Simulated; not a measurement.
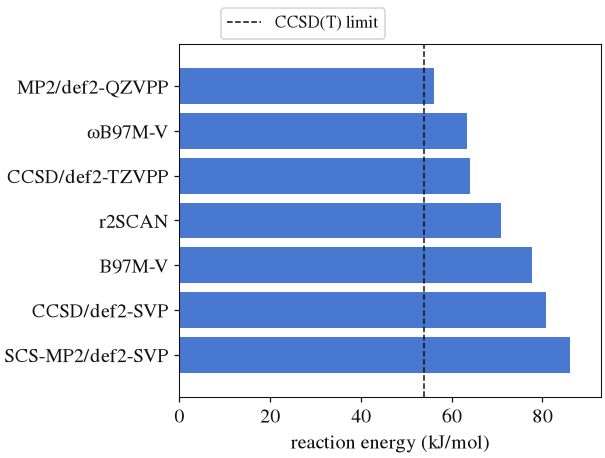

Electronic reaction energy of GeH₂O₂F₂ ([OH][Ge]([OH])([F])[F]) + CH₄ (C) → CH₅FGeO₂ ([CH3][Ge]([OH])([OH])[F]) + HF (F) (SMILES in brackets) at several levels (functionals in def2-TZVPP unless a basis is named), isolated molecules at PBE0-D4 triple-zeta geometries, minima by their frequencies, no zero-point or thermal terms. The line is frozen-core CCSD(T) at the basis limit (MP2 extrapolated from triple and quadruple zeta, plus CCSD(T) less MP2 in a smaller set). No dispersion term is added to r2SCAN. The distance of MP2/def2-QZVPP, CCSD/def2-TZVPP, CCSD/def2-SVP and SCS-MP2/def2-SVP to the limit includes basis error. The limit lies 8.4 kJ/mol from CCSD(T)/def2-TZVPP, so the line itself is uncertain by a part of that.

> Which level comes closest to the line (CCSD(T) limit), and which misses most?

Closest MP2/def2-QZVPP (56.2 kJ/mol), against 54.0 kJ/mol; farthest SCS-MP2/def2-SVP (86.1 kJ/mol).

> Give the values.

```tsv
level	kJ/mol	less CCSD(T) limit
MP2/def2-QZVPP	56.2	2.1
ωB97M-V	63.4	9.4
CCSD/def2-TZVPP	64.0	9.9
r2SCAN	70.9	16.8
B97M-V	77.7	23.7
CCSD/def2-SVP	80.8	26.7
SCS-MP2/def2-SVP	86.1	32.0
CCSD(T) limit	54.0	0.0
```

Caveats: no scalar relativity up to krypton; outer-core shells are correlated without core-valence functions, which makes the correlated values less sure.
